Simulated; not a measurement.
## MgI2 (model cell, started as fluorite): phonons and vibrational spectra

Wanted: vibrations and spectra of MgI2 (model cell, started as fluorite); the cell is already relaxed. After the zone centre comes a 2×2×2 q mesh on a 12×12×12 k mesh.

Calculated with an electronic-structure code; DFT PBEsol, scalar-relativistic, plane waves, PAW.

The structure was built from a prototype and need not be the compound's stable phase.

### Step 1. Set-up

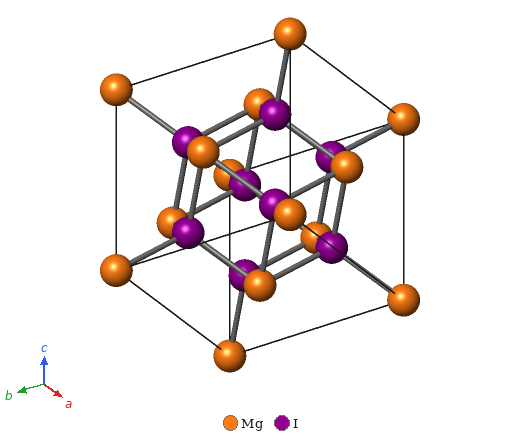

Start, viewed from a free direction; magnesium orange, iodine purple. This picture shows the conventional cell, with its axes. Some periodic images of atoms are drawn too.

Structure file:

```cif
data_structure
_symmetry_space_group_name_H-M 'P 1'
_symmetry_Int_Tables_number 1
_cell_length_a 5.2431
_cell_length_b 5.2431
_cell_length_c 5.2431
_cell_angle_alpha 60.000
_cell_angle_beta 60.000
_cell_angle_gamma 60.000
_cell_volume 101.92
loop_
_atom_site_label
_atom_site_type_symbol
_atom_site_fract_x
_atom_site_fract_y
_atom_site_fract_z
_atom_site_occupancy
Mg1 Mg 0.00000 0.00000 0.00000 1
I2 I 0.25000 0.25000 0.25000 1
I3 I 0.75000 0.75000 0.75000 1
```

### Step 2. Zone-centre response

The cell comes from relaxations at this level that are not shown. The zone centre comes first: it holds the modes that light can see, as far as symmetry allows. The response to a homogeneous field gives the Born charges and the dielectric tensor, and its change with displacement the Raman tensors.

Input file input.yaml:

```yaml
crystal:
  lattice:
    - [0.0, 3.7074529804, 3.7074529804]
    - [3.7074529804, 0.0, 3.7074529804]
    - [3.7074529804, 3.7074529804, 0.0]
  atoms:
    - { symbol: Mg, position: [0.0, 0.0, 0.0] }
    - { symbol: I, position: [0.25, 0.25, 0.25] }
    - { symbol: I, position: [0.75, 0.75, 0.75] }
kpoints:
  mp_grid: { grid: [12, 12, 12] }
hamiltonian:
  xc: pbesol
scf:
  occupations: { method: fixed }
output:
  eigenvalues: true
phonons:
  method: dfpt
  dielectric: true
  rigid_motions: translations
  raman: true
```

Started as:

```console
> dft run input.yaml --threads 4 --pin off --max-ram 7168MiB --backend cpu --events-out ev --progress --plain --runs-dir out
```

Numbers of over 12 decimals in the logs are rounded to 6 here.

Output:

```text
Engine: dft, x86_64-unknown-linux-gnu
Pseudopotentials: kind: paw
Pseudopotential: Mg, paw, valence charge 10, recommended cutoff 420 eV (normal), Mg.paw
Pseudopotential: I, paw, valence charge 17, recommended cutoff 420 eV (normal), I.paw
Functional definition: PBEsol
  exchange = pbesol_x
  correlation = pbesol_c
Crystal: 3 atoms, lattice volume = 101.919 Å³
Basis set: ecut = 420 eV, 1989 PW (Γ), exchange–correlation on 72×72×72 points (8 copies of the dense FFT grid, shifted against one another)
Bands: 27, of which v1, the nominal top of the filled ones, is band 22 counted from 1 (21 counted from 0)
Symmetry: 48 space group operations
k-points: 280 of 1728 (irreducible under 4 space group operations, time reversal used)
Non-local potential: Mg, projectors of the file, l = 0: 3, l = 1: 2, l = 2: 1
Non-local potential: I, projectors of the file, l = 0: 2, l = 1: 2, l = 2: 2, l = 3: 2
PAW form: soft (Blöchl's): semilocal exchange-correlation on the pseudo side does not see the compensation charge
PAW frozen core: Mg, regenerated for the run's functional, and the local potential with it (the file was generated under x = pbe(κ = 0.804, μ = 0.219515), c = pbe(β = 0.066725))
PAW frozen core: I, regenerated for the run's functional, and the local potential with it (the file was generated under x = pbe(κ = 0.804, μ = 0.219515), c = pbe(β = 0.066725))
PAW one-centre angular grid: Mg, 110 points (default); XC on 64 Gauss nodes
PAW one-centre angular grid: I, 590 points (default); XC on 64 Gauss nodes
Initial density: superposition of atomic densities (neutral atoms: chi_scale 0, normalization atom), corrected by the library's trained network
Initial wavefunctions: pseudopotential atomic-orbital guess
Functional: x = pbesol(κ = 0.804, μ = 0.123457), c = pbesol(β = 0.046)
SCF iter   1: F=—  HF=-16778.578381 eV  |F-HF|=—  |Δ(HF+E_count)|=         —  Δρ=2.15e-3  dr2=2.94e-3  ethr=1.77e-3  ⟨swp⟩=5.1  Hψ=28782  notcnv=0  defer=779
preconditioner: auto → none  [insulator: Δε(μ)=0.654 eV  Ē_g=9.459 eV  n_scr=14 (ndim 8)  ℏωp=14.7 eV  f_vac=0.099  ε∞_Penn≈3.4]
SCF iter   2: F=—  HF=-16778.576800 eV  |F-HF|=—  |Δ(HF+E_count)|=   1.58e-3  Δρ=9.30e-4  dr2=5.66e-4  ethr=6.69e-6  ⟨swp⟩=2.9  Hψ=13130  notcnv=0  defer=832
SCF iter   3: F=—  HF=-16778.577033 eV  |F-HF|=—  |Δ(HF+E_count)|=   2.34e-4  Δρ=3.13e-4  dr2=1.44e-4  ethr=1.29e-6  ⟨swp⟩=2.0  Hψ=13735  notcnv=0  defer=830
SCF iter   4: F=—  HF=-16778.576994 eV  |F-HF|=—  |Δ(HF+E_count)|=   3.90e-5  Δρ=1.16e-4  dr2=8.07e-6  ethr=3.28e-7  ⟨swp⟩=2.7  Hψ=12089  notcnv=0  defer=830
SCF iter   5: F=—  HF=-16778.577005 eV  |F-HF|=—  |Δ(HF+E_count)|=   1.05e-5  Δρ=2.47e-5  dr2=1.21e-6  ethr=1.83e-8  ⟨swp⟩=2.0  Hψ=13240  notcnv=0  defer=807
SCF iter   6: F=—  HF=-16778.577005 eV  |F-HF|=—  |Δ(HF+E_count)|=   2.49e-7  Δρ=6.04e-6  dr2=7.98e-8  ethr=2.75e-9  ⟨swp⟩=3.0  Hψ=12331  notcnv=0  defer=776
SCF iter   7: F=—  HF=-16778.577005 eV  |F-HF|=—  |Δ(HF+E_count)|=   1.75e-8  Δρ=5.80e-7  dr2=5.34e-10  ethr=1.81e-10  ⟨swp⟩=2.0  Hψ=13161  notcnv=0  defer=775
SCF iter   8: F=-16778.577005 eV  HF=-16778.577005 eV  |F-HF|=3.64e-12  |Δ(HF+E_count)|=  3.35e-10  Δρ=6.86e-8  dr2=1.14e-11  ethr=1.00e-12  ⟨swp⟩=15.4  Hψ=55538  notcnv=0
SCF 1 converged in 8 iterations: F = -16778.577005 eV  dr2 = 1.14e-11
  greatest PAW one-centre occupation: 1.000 electrons in one spin orbital (limit 2), on the Mg atom at site 0 (counted from 0), in its partial waves of l = 0
NSCF: frozen V_eff on 1 k-points
DFPT response loops at Γ: preconditioner auto → Resta (q_TF=auto, 2.372 Å⁻¹)  ε∞=9.7 (no band partly filled); β = 1.00, the filter's whole step (`scf.mixing.beta` (0.50) is not read by the response loops at its default; to damp them type it under 1.00, their step now; it binds the ground state too); Broyden in place of MSR1
── the response to a field inside a basis, on 12×12×12 k-points: an SCF that follows is theirs, and a resumed run solves both again ──
Bands: 23, of which v1, the nominal top of the filled ones, is band 22 counted from 1 (21 counted from 0)
k-points: 182
Initial density: handed on by an earlier stage of this run
Initial wavefunctions: pseudopotential atomic-orbital guess (no wavefunctions were taken with the density)
Eigensolver: Dense (182 Hₖ)
SCF iter   1: F=—  HF=-16778.571877 eV  |F-HF|=—  |Δ(HF+E_count)|=         —  Δρ=4.70e-5  dr2=4.49e-7  ethr=1.00e-1
preconditioner: auto → none  [insulator: Δε(μ)=0.723 eV  Ē_g=6.881 eV  n_scr=14 (ndim 8)  ℏωp=14.7 eV  f_vac=0.096  ε∞_Penn≈5.6]
SCF iter   2: F=—  HF=-16778.571877 eV  |F-HF|=—  |Δ(HF+E_count)|=   7.58e-7  Δρ=2.34e-5  dr2=1.10e-7  ethr=1.02e-9
SCF iter   3: F=—  HF=-16778.571878 eV  |F-HF|=—  |Δ(HF+E_count)|=   2.82e-7  Δρ=2.42e-6  dr2=8.26e-9  ethr=2.49e-10
SCF iter   4: F=-16778.571878 eV  HF=-16778.571878 eV  |F-HF|=5.09e-11  |Δ(HF+E_count)|=   1.45e-9  Δρ=3.63e-7  dr2=7.62e-11  ethr=1.88e-11
SCF 1 converged in 4 iterations: F = -16778.571878 eV  dr2 = 7.62e-11
DFPT response loops at Γ: preconditioner auto → Resta (q_TF=auto, 2.372 Å⁻¹)  ε∞=9.1 (no band partly filled); β = 1.00, the filter's whole step (`scf.mixing.beta` (0.50) is not read by the response loops at its default; to damp them type it under 1.00, their step now; it binds the ground state too); Broyden in place of MSR1
DFPT response loops at Γ: mixed as the last ones told, above
SCF converged after 8 iterations
Free energy (F): -16778.577005 eV
Harris-Foulkes:  -16778.577005 eV  (|F-HF|=3.64e-12)
Internal energy: -16778.577005 eV  (E = F + TS)
E sigma→0 (E₀):  -16778.577005 eV
Fermi energy:    6.206895 eV
--- Per-component energies (eV) ---
  E_band       = -1114.146236
  E_kinetic    = 454.909398
  E_local      = -5579.374107  (includes V_loc(G=0)·N_el)
  E_nonlocal   = -81.793043
  E_hartree    = 2624.444895
  E_xc         = -282.851450
  E_vxc        = -293.828853  (∫ρ·V_xc dr)
  E_paw        = -9755.334581  (= ΣΔE_a)
  E_vpaw       = -862.949220  (= ΣTr[D̂ρ^β])
  E_aug_tail   = 0.000018  (compensation charges beyond the density's cutoff)
  E_ewald      = -4159.461281
  E_core_change = 0.883146  (= ΣΔE_core)
  E_smearing   = -0.000000  (= −TS)
  E_closure    = -0.000000  (closes the sum)
  Σ components = -16778.577005   (vs F -16778.577005, Δ=0.00e0)
--- Band table (eV; the first three rows and the last of 280) ---
  k-point 0: bands = [... 18 lower, 3.0326, 5.0087, 5.0087, 5.0087, 6.8471, 9.1345, 9.1345, 9.1345, ... 1 higher]
  k-point 1: bands = [... 18 lower, 3.0446, 4.7664, 4.9359, 4.9359, 7.1526, 9.1827, 9.2123, 9.2123, ... 1 higher]
  k-point 2: bands = [... 18 lower, 3.0828, 4.3219, 4.7402, 4.7402, 7.7342, 9.4201, 9.4463, 9.4463, ... 1 higher]
  k-point 279: bands = [... 18 lower, 3.5908, 3.5908, 5.8471, 5.9929, 8.1056, 10.1377, 11.6131, 11.6131, ... 1 higher]
--- Phonons (Γ-DFPT): 2 representative perturbations + reference, on 280 of 1728 k-points (Σ response iterations 6) ---
  k mesh reduced under 4 symmetry operations, with k and −k counted as one. Each operation leaves every solved perturbation unchanged. A smaller set is not considered because the run solves the response to a homogeneous field
  ASR residual: 4.714e-6 → 0.000e0 eV/Å²; symmetrization residual: 7.870e-7 eV/Å²
  ASR residual per site (eV/Å²): 4.71e-6 4.53e-6 4.53e-6
  Γ frequencies (cm⁻¹): 0.00 0.00 0.00 41.90 41.90 41.90 84.32 84.32 84.32
  ε∞ (high-frequency dielectric tensor):
        5.492169     0.000000     0.000000
        0.000000     5.492169    -0.000000
        0.000000    -0.000000     5.492169
  ε⁰ (static dielectric tensor: ions relaxed, cell fixed):
      110.347573     0.000000     0.000000
        0.000000   110.347573    -0.000000
        0.000000    -0.000000   110.347573
  ε⁰ − ε∞ (ionic part):
      104.855404     0.000000     0.000000
        0.000000   104.855404    -0.000000
        0.000000    -0.000000   104.855404
  softest optical mode at Γ: 41.90 cm⁻¹; the repairs (sum rule, projections) moved no ω² at Γ by more than (0.36 cm⁻¹)²
  Born effective charges Z* (e; rows j = field, columns β = displacement):
    site 0:
         2.90827    0.00000    0.00000
         0.00000    2.90827    0.00000
         0.00000   -0.00000    2.90827
    site 1:
        -1.45413    0.00000   -0.00000
        -0.00000   -1.45413   -0.00000
        -0.00000    0.00000   -1.45413
    site 2:
        -1.45413   -0.00000    0.00000
         0.00000   -1.45413    0.00000
        -0.00000    0.00000   -1.45413
  Z* charge neutrality: 6.000e-4 e pre-enforcement
  solved inside a basis spanned on kpoints, on 12×12×12 k-points transformed towards the longest dipole: ε∞ is read to err by 1.4e-2, Z* by 1.8e-2 e (field_mesh: kpoints solves on kpoints); Z* is corrected for what the basis lacks
  Raman tensors (in the event stream and the table raman_tensors.tsv): an entry may err by 2.0e-2 Å², one of the second-order susceptibility by 3.5e-19 pm/V (basis, points and sum rule); their sum over the sites missed zero by 1.776e-15 Å² ahead of its enforcement
  optical modes at Γ without the LO–TO term, one row a degenerate level:
      ω (cm⁻¹)  modes    IR ((D/Å)²/amu)  static Raman (Å⁴/amu)  depolarisation
         41.90      3            26.3920                 0.0000               —
         84.32      3             0.0000                55.6225           0.750
  optical modes at Γ + LO–TO along q̂ = [1.0000, 0.0000, 0.0000]:
      ω (cm⁻¹)  modes    IR ((D/Å)²/amu)  static Raman (Å⁴/amu)  depolarisation
         41.90      2            17.5947                 0.0000               —
         84.32      3             0.0000                55.6225           0.750
        187.82      1             8.7973                 0.0000               —
  optical modes at Γ + LO–TO along q̂ = [0.0000, 1.0000, 0.0000]:
      ω (cm⁻¹)  modes    IR ((D/Å)²/amu)  static Raman (Å⁴/amu)  depolarisation
         41.90      2            17.5947                 0.0000               —
         84.32      3             0.0000                55.6225           0.750
        187.82      1             8.7973                 0.0000               —
  optical modes at Γ + LO–TO along q̂ = [0.0000, 0.0000, 1.0000]:
      ω (cm⁻¹)  modes    IR ((D/Å)²/amu)  static Raman (Å⁴/amu)  depolarisation
         41.90      2            17.5947                 0.0000               —
         84.32      3             0.0000                55.6225           0.750
        187.82      1             8.7973                 0.0000               —
```

The job ended after 6.6 min (4 threads of Intel Xeon Platinum 8488C (Sapphire Rapids), shared host; peak memory 2.8 GiB; 25 min of CPU time).

Numbers from this step:

```yaml
gap_on_the_k_mesh: 0.6402 eV
volume_per_atom: 33.97 Å³
sum_rule_residual_before_enforcement: 4.71e-6 eV/Å²
miss_of_the_charge_sum_rule: 6.00e-4 e
estimated_error_of_the_dielectric_tensor: 0.01426
estimated_error_of_the_born_charges: 0.01770 e
point_group: m-3m
highest_optical_mode_at_the_zone_centre_no_lo_to_term: 84.32 cm⁻¹
lowest_optical_zone_centre_mode: 41.9 cm⁻¹
mean_high_frequency_dielectric_constant: 5.492
largest_born_charge_third_of_the_trace: 2.908 e
mean_static_dielectric_constant: 110.3
top_of_the_zone_centre_spectrum_with_the_field: 187.8 cm⁻¹
```

Without the LO-TO term. Patterns of degenerate modes are one choice out of their space. The modes at Γ (shares of kinetic energy by element, %):

```
mode  frequency (cm⁻¹)  symmetry  Mg %  I %
   1               0.0  acoustic     9   91
   2               0.0  acoustic     9   91
   3               0.0  acoustic     9   91
   4              41.9       T1u    91    9
   5              41.9       T1u    91    9
   6              41.9       T1u    91    9
   7              84.3       T2g     0  100
   8              84.3       T2g     0  100
   9              84.3       T2g     0  100
```

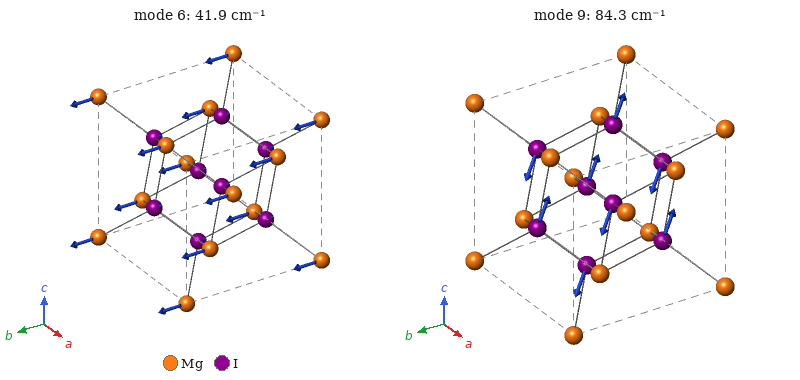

Displacement patterns of modes 6 and 9 at Γ; arrows are exaggerated. Some periodic images of atoms are drawn too.

Optical modes at the zone centre, without and with the macroscopic field of the longitudinal modes; each column is sorted by frequency, so a row need not hold one and the same mode. Modes with and without the field, by row:

```
rank among optical modes  no field (cm⁻¹)  q along (1, 0, 0) (cm⁻¹)
                       1             41.9                      41.9
                       2             41.9                      41.9
                       3             41.9                      84.3
                       4             84.3                      84.3
                       5             84.3                      84.3
                       6             84.3                     187.8
```

Born charge (rows field, columns displacement) (e), principal values of the symmetric part by kind of site:

```
atom  atoms with these values    low  middle   high   mean
 Mg1                        1   2.91    2.91   2.91   2.91
  I2                        2  -1.45   -1.45  -1.45  -1.45
```

In full for Mg1:

```
2.91 0.00 0.00
0.00 2.91 0.00
0.00 0.00 2.91
```

High-frequency dielectric tensor:

```
5.49 0.00 0.00
0.00 5.49 0.00
0.00 0.00 5.49
```

Static dielectric tensor (ions relaxed, fixed cell):

```
110.3   0.0   0.0
  0.0 110.3   0.0
  0.0   0.0 110.3
```

Transverse modes. Lines of the infrared spectrum (strongest = 100):

```
position (cm⁻¹)  label  relative intensity
             42    T1u                 100
             84    T2g                 0.0
```

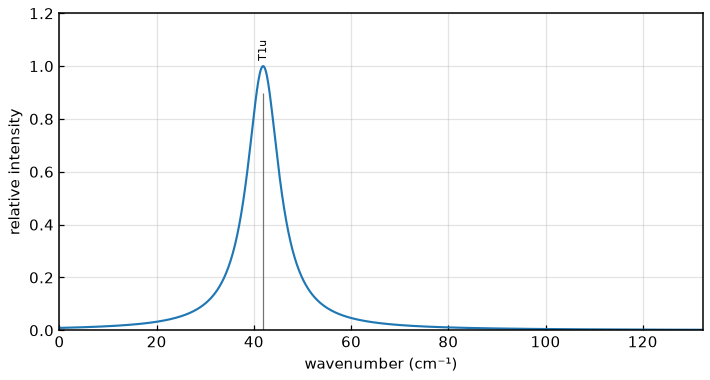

The infrared spectrum, broadened with Lorentzians of width 8 cm⁻¹; bars mark the lines.

Activity x (w_L - w)^4 (n + 1)/w, 532 nm, 300 K; the tensors are static ones, while 532 nm light lies above the computed direct gap, where resonance would change the heights; modes without the macroscopic field alone. Raman lines, with heights relative to the strongest:

```
position (cm⁻¹)  label  relative intensity
             42    T1u                 0.0
             84    T2g                 100
```

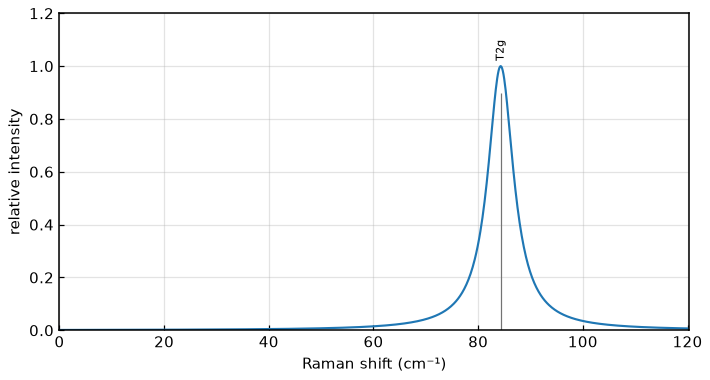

The Raman spectrum, broadened with Lorentzians of width 6 cm⁻¹; bars mark the lines.

Before it was imposed, the acoustic sum rule was missed by 4.7e-6 eV/Å² and the charge sum rule by 6.0e-4 e. Small misses are needed for a sound result but don't prove that mesh and cutoff are converged. The lowest optical mode is real, 41.9 cm⁻¹.

[end of part 1 of 2]

[Logs are printed without paths, hosts, clocks, repeated set-up lines and the standing remarks that a program may print on its own settings, such as how far it seeks lower states.]

[Hosts, paths, dates, database ids (printed as entryN), source tags and the programs' standing remarks are cut or masked in the printed files.]
